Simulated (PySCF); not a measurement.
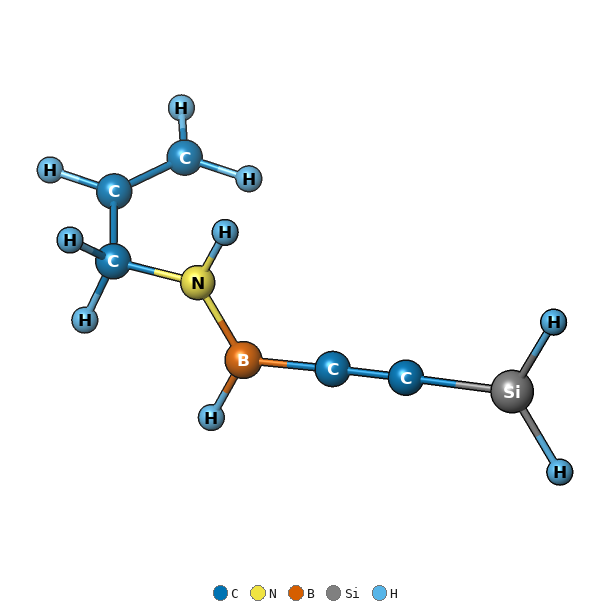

State: neutral, doublet. The computed structure is the end point of a GFN2-xTB optimisation. No frequency run is at hand to confirm it as a minimum. Level of theory: UKS B3LYP, pcH-1 on B C H N Si, non-relativistic (PySCF 2.14.0).

Estimate the isotropic g value.

Answer. 2.00344.

Give the ⟨S²⟩ of the determinant at this level.

Answer. 0.761.

The geometry is semi-empirical. Around B, Si such bond lengths and angles can be off by a tenth of an ångström or more and by several degrees, and values that hang on the shape move with them.

Timing: the PySCF run behind this (17 atoms in its input) took 2.4 min on one thread of Intel Xeon at 2.7 GHz, with a peak memory of 0.98 GiB. The host was shared with other jobs.
